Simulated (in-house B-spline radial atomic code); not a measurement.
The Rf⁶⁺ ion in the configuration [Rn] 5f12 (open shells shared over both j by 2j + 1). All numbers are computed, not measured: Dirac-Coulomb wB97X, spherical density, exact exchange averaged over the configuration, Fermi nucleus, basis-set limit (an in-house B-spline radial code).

Wanted: the electron density ρ(r) on a logarithmic scale.

The density falls from 1.2×10⁷ electrons/bohr³ at the inner end (r = 0.00019 bohr) to 0.001 at r = 2.83 bohr, a common measure of the size of an atom or ion. The steps in the slope mark the shells; the radial density has its minima at 0.015, 0.061, 0.17 and 0.49 bohr.

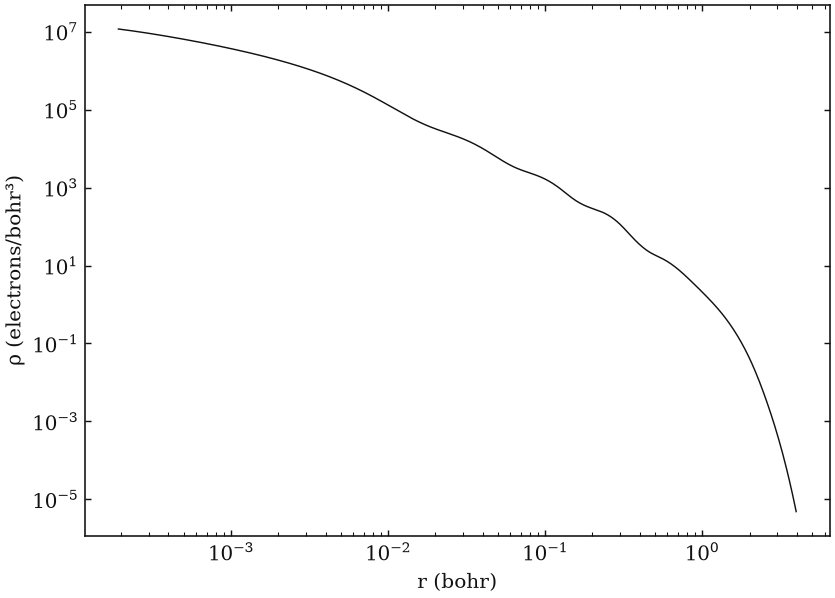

The calculation behind this took 20 s on one thread (processor not recorded).
